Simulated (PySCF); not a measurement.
# C5H3F3O: excited-state calculation

The run: excited-state calculation of C5H3F3O. Method and program: TDDFT PBE0/def2-SVPD, vertical, gas phase, core orbitals frozen in the response (PySCF 2.14.0).

The geometry comes from this level: GFN2-xTB.

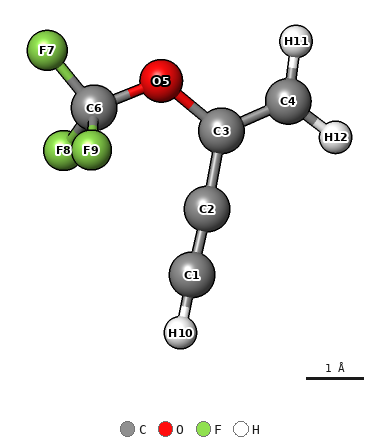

Figure 1. The input geometry (ball-and-stick view, seen at a tilt; atoms are numbered from 1 in the order of the input).

## Summary

- outcome: converged
- total energy: −566.012584 hartree
- HOMO: −7.62 eV
- LUMO: −1.47 eV
- dipole moment: 2.55 D
- mean polarisability: 66.43 a.u.
- lowest singlet excitation: 5.62 eV
- hardware: 1 CPU thread, shared host
- wall time: 38 s
- peak memory: 0.87 GiB

## Input file
```
{"job": {"kind": "uv", "xc": "PBE0", "basis": "def2-SVPD", "nstates": 6, "ntriplets": 2}, "charge": 0, "multiplicity": 1}
C     -0.938484     0.880403    -1.938369
C     -0.708124     0.627535    -0.787492
C     -0.392672     0.293372     0.549467
C     -1.038139     0.770826     1.606669
O      0.673415    -0.604202     0.778737
C      1.338985    -1.101010    -0.242329
F      2.285921    -1.911346     0.222350
F      0.593153    -1.829631    -1.091183
F      1.958761    -0.181033    -1.002017
H     -1.162116     1.117409    -2.935822
H     -0.754178     0.482761     2.601319
H     -1.855322     1.454231     1.477420
```

The first line tells a small driver script what to run in PySCF; the rest is the geometry in Å.

Launched with:
```bash
OMP_NUM_THREADS=1 python <driver script> task.json out
```

## Log
```
coarse grid: 11640 points
cycle   1  E = -565.7455556481  dE =  1.682e+00  |g| = 9.996e-01  |ddm| = 1.187e+01
cycle   2  E = -565.5883406719  dE =  1.572e-01  |g| = 1.418e+00  |ddm| = 3.532e+00
cycle   3  E = -565.9225462236  dE = -3.342e-01  |g| = 1.420e-01  |ddm| = 1.792e+00
cycle   4  E = -565.9256613306  dE = -3.115e-03  |g| = 9.058e-02  |ddm| = 3.460e-01
cycle   5  E = -565.9275070145  dE = -1.846e-03  |g| = 2.341e-02  |ddm| = 1.565e-01
cycle   6  E = -565.9276323608  dE = -1.253e-04  |g| = 8.228e-03  |ddm| = 6.406e-02
cycle   7  E = -565.9276488661  dE = -1.651e-05  |g| = 2.002e-03  |ddm| = 1.456e-02
cycle   8  E = -565.9276498256  dE = -9.595e-07  |g| = 2.605e-04  |ddm| = 4.151e-03
final grid: 118176 points
cycle   9  E = -566.0125690282  dE = -3.587e-05  |g| = 8.880e-03  |ddm| = 1.435e-01
cycle  10  E = -566.0125568592  dE =  1.217e-05  |g| = 1.226e-02  |ddm| = 3.134e-02
cycle  11  E = -566.0125840059  dE = -2.715e-05  |g| = 1.198e-03  |ddm| = 1.494e-02
cycle  12  E = -566.0125843045  dE = -2.987e-07  |g| = 3.714e-04  |ddm| = 3.008e-03
cycle  13  E = -566.0125843290  dE = -2.448e-08  |g| = 1.769e-04  |ddm| = 6.642e-04
cycle  14  E = -566.0125843363  dE = -7.242e-09  |g| = 6.947e-05  |ddm| = 3.614e-04
cycle  15  E = -566.0125843373  dE = -1.008e-09  |g| = 1.355e-05  |ddm| = 1.176e-04
cycle  16  E = -566.0125843373  dE = -3.752e-11  |g| = 5.615e-06  |ddm| = 3.030e-05
```

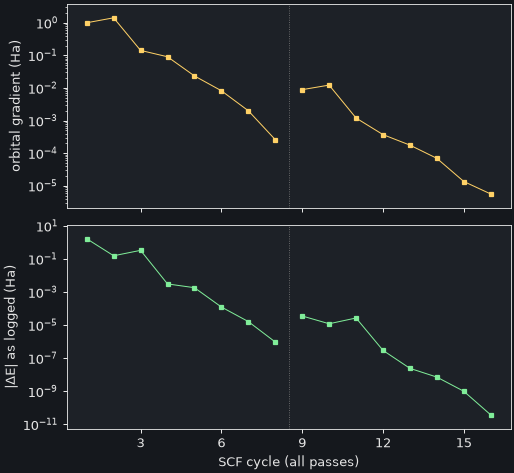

Figure 2. Convergence of the self-consistent field: orbital gradient and size of the energy change against the SCF cycle. The dotted line marks the change from a coarse to the final integration grid. The first 8 cycles use a coarse grid, the final grid takes over at cycle 9, and the field converges after 16 cycles in all.

```
converged SCF energy = -566.0125843373

Static polarisability (au): isotropic 66.426, principal 44.989 66.096 88.193

Singlet excitations
state   eV       nm        f      main configurations
  1   5.6192    220.6   0.00027   H-1->L 0.85, H->L+1 0.13
  2   5.6726    218.6   0.25977   H->L 0.83, H-1->L+1 0.11
  3   5.8369    212.4   0.00005   H->L+1 0.83, H-1->L 0.14
  4   6.9930    177.3   0.14409   H-2->L 0.74, H-1->L+1 0.15, H->L 0.09
  5   7.1935    172.4   0.00076   H->L+2 0.97
  6   7.8018    158.9   0.00023   H-2->L+1 0.91

Triplet excitations (Tamm-Dancoff, eV): 3.3553 5.1300
```

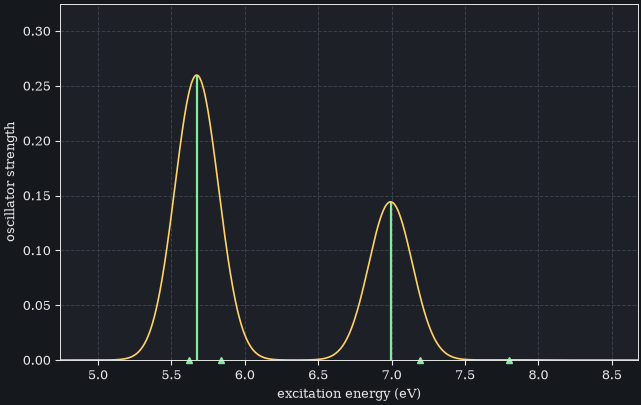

Figure 3. Computed excitations as sticks (degenerate states added up, dark ones marked on the axis), with a Gaussian envelope of 0.35 eV full width at half maximum, scaled to the tallest. Of the 6 states the lowest lies at 5.62 eV (f = 0.000); the strongest line is at 5.67 eV, or 219 nm (f = 0.260).

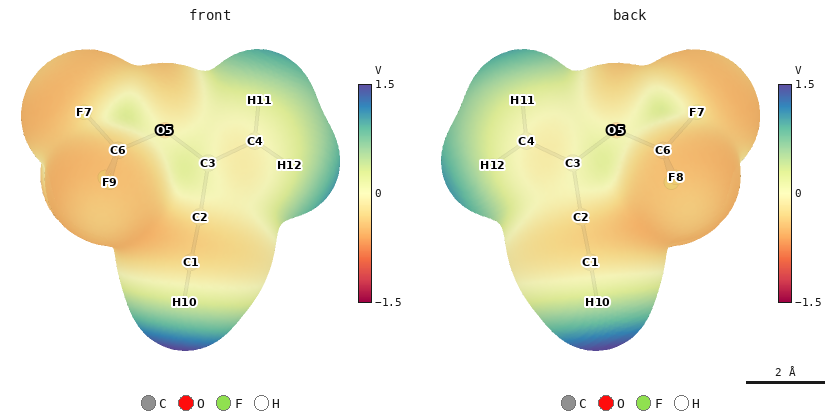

Figure 4. The electrostatic potential painted on the density surface at 0.001 e/bohr³, seen face on and from behind; the colour scale runs from red (negative) to blue (positive).

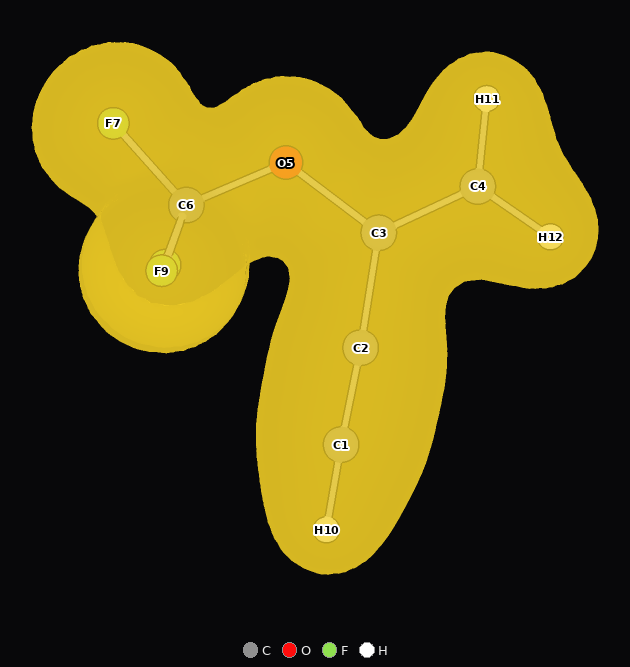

Figure 5. Isosurface of the electron density at 0.2 e/Å³ (yellow), seen face on. At this value the surface is in one piece. On the grid the lowest density along these lines, outside the cores, is 2.7 e/Å³ (C–C, 1.20 Å), 2.3 e/Å³ (C–O, 1.32 Å), 1.9 e/Å³ (C–F, 1.33 Å) and 2 e/Å³ (C–H, 1.05 Å).

Hardware used: one thread of Arm Neoverse V2. The machine was shared with other jobs.
